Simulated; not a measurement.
# What passes: CN in line between two Ru chains

The transmission of CN in line between two Ru chains, at zero bias (PBE). The grey steps count the channels that the perfect lead has open at each energy, the most that could pass. Where they leave the plot they lie above its upper end. Both spins are treated alike.

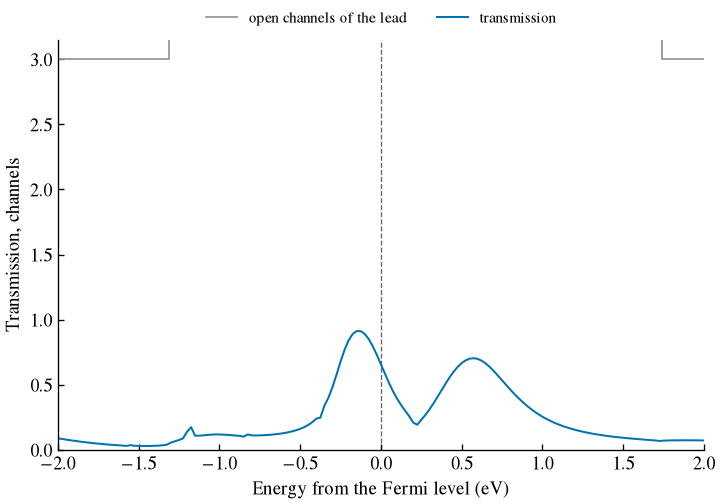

At the Fermi level the lead offers six channels for each spin, of which 0.656 gets through. That makes a conductance of 0.656 G₀ (G₀ = 2e²/h). Within this window the smallest share passes near −1.4 eV: 0.030 of three channels. The leads are straight, evenly spaced chains, which a free chain of such atoms needn't be. Between the leads the chain isn't straight: an atom stands 1.0 Å off the axis.

Values given without a source come from calculations.

Cost of the run (SCF and transmission, PBE, Ru16CN, 18 atoms, k-mesh 1×1×2, cutoff 420 eV): 2.7 min of wall time on 4 threads of Arm Neoverse V2, shared host.
